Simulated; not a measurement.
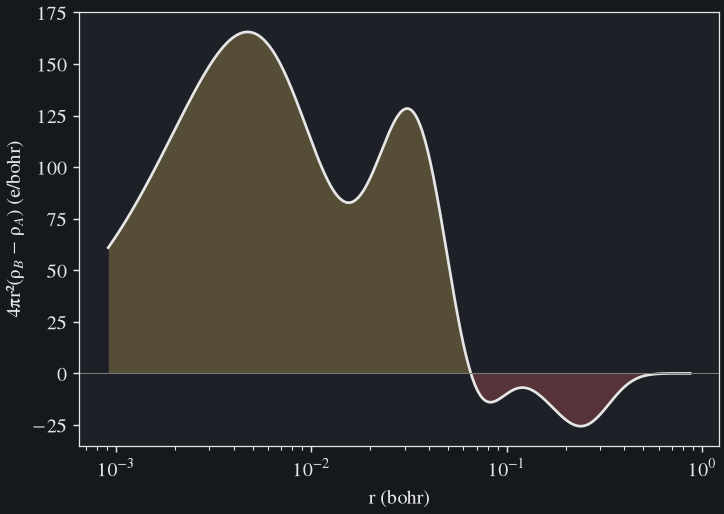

Two nuclei with the same 15 electrons, [Ne] 3s2 3p3 (3p1/2: 2, 3p3/2: 1), were computed: Cs⁴⁰⁺; Ds⁹⁵⁺. All numbers are computed, not measured: Dirac Kohn-Sham, PBE, spin-unpolarised, spherical densities, point nucleus (the in-house radial solver).

The plot shows the radial density of run B less that of run A; on the logarithmic r axis, areas aren't charges.

### Which run is A and which is B? Where does the charge move?

A is Cs⁴⁰⁺; B is Ds⁹⁵⁺. B holds 5.7 electrons more than A where the difference is positive (most at r = 0.0047 bohr) and 5.7 electrons fewer where it is negative (most at r = 0.24 bohr), with no net change. The larger nuclear charge draws every shell in.

Run times: two timed runs behind this took 0.09 s of wall time each, on one thread (processor not recorded).
